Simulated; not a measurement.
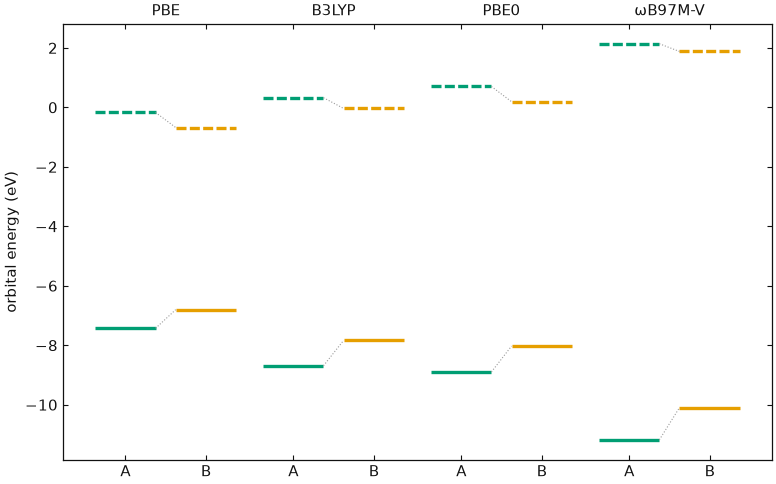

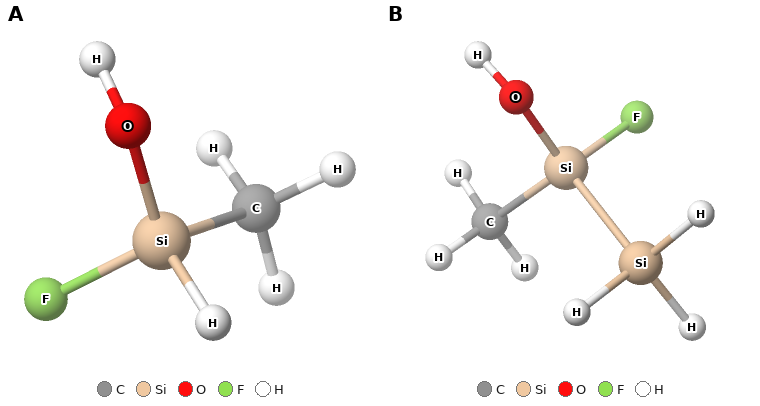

One change: A, CH₅FOSi (SMILES C[Si@@H](O)F), becomes B, CH₇FOSi₂ (SMILES C[Si@](O)(F)[SiH3]). H on Si is replaced by SiH₃. HOMO (solid) and LUMO (dashed) computed in def2-TZVPP at PBE0-D4/def2-TZVP geometries, both minima by their frequencies, gas phase. Empty levels above zero depend strongly on the basis.

What does the change do to HOMO and LUMO?

PBE: the HOMO rises by 0.63 eV, the LUMO falls by 0.51 eV, and the separation goes from 7.26 to 6.13 eV. B3LYP: the HOMO rises by 0.85 eV, the LUMO falls by 0.36 eV, and the separation goes from 9.01 to 7.80 eV. PBE0: the HOMO rises by 0.87 eV, the LUMO falls by 0.51 eV, and the separation goes from 9.60 to 8.22 eV. ωB97M-V: the HOMO rises by 1.09 eV, the LUMO falls by 0.26 eV, and the separation goes from 13.32 to 11.98 eV.

Do the functionals agree on the effect?

They agree on the direction for both levels; the HOMO shift lies between 0.63 and 1.09 eV and the LUMO shift between −0.51 and −0.26 eV, while the separations themselves differ by up to 6.1 eV between functionals.
